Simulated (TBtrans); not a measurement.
# What passes: C chain with one Pt atom in line

The transmission of a C chain with one Pt atom in line, at zero bias (PBEsol in SIESTA and TBtrans, SZP basis). The grey steps count the channels that the perfect lead has open at each energy, the most that could pass. Spin–orbit coupling is left out. Both spins are treated alike.

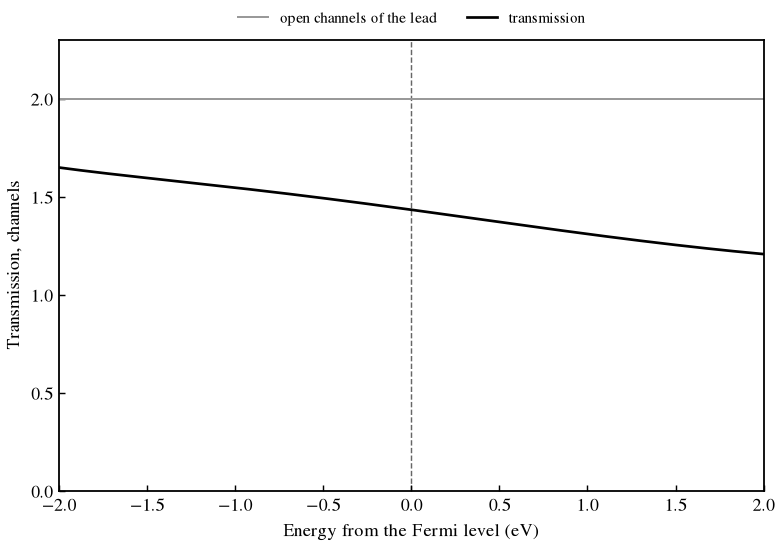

At the Fermi level the lead offers two channels for each spin, of which 1.43 get through. That makes a conductance of 1.43 G₀ (G₀ = 2e²/h). The leads are straight, evenly spaced chains, which a free chain of such atoms needn't be.

Unless a measurement is named, the values are calculated.

Run time: 2.3 s on 2 MPI ranks of Arm Neoverse V1, shared host (TBtrans, transmission, PBEsol, PtC16, 17 atoms, k-mesh 1×1×2, basis SZP, transverse mesh 1×1). The earlier runs whose files it reads are not counted.
